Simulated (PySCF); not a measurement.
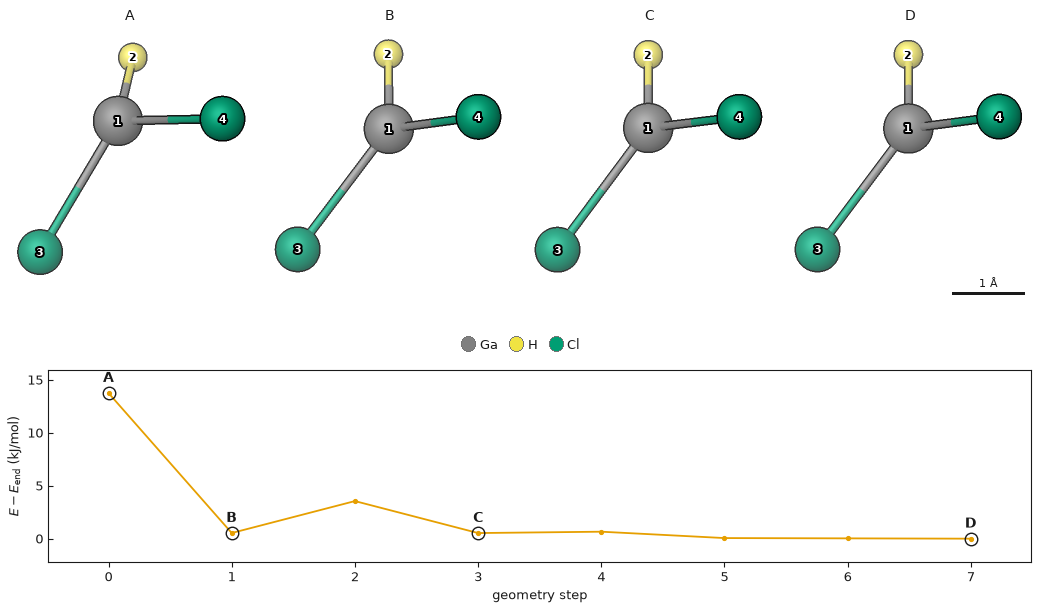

Frames of a relaxation of GaHCl2, marked on the history of the run. Style: ball-and-stick. Shown from a free direction.

Computed with PySCF, RKS PBE0-D4/def2-TZVP, density fitting. 

Describe the path.

The energy falls by 13.8 kJ/mol in 7 geometry steps. The atom that moves furthest after the best rigid fit is Ga1 (0.19 Å). By element the largest moves are Ga 0.19 Å, H 0.08 Å, Cl 0.06 Å. Some distances before and after: Ga1–Cl4 2.178 → 2.128 Å, Ga1–Cl3 2.148 → 2.128 Å, Ga1–H2 1.553 → 1.545 Å. Among the angles between lasting bonds that change: H2–Ga1–Cl4 119.8° → 122.4°, Cl3–Ga1–Cl4 113.0° → 115.2°. The run took 60 s on 4 threads of Arm Neoverse N1 (shared host). From step 0 to 1: Ga1 moves most (0.20 Å), energy −13.2 kJ/mol. From step 1 to 3: Ga1 moves most (0.02 Å), energy 0.00 kJ/mol. From step 3 to 7: Ga1 moves most (0.02 Å), energy −0.53 kJ/mol.
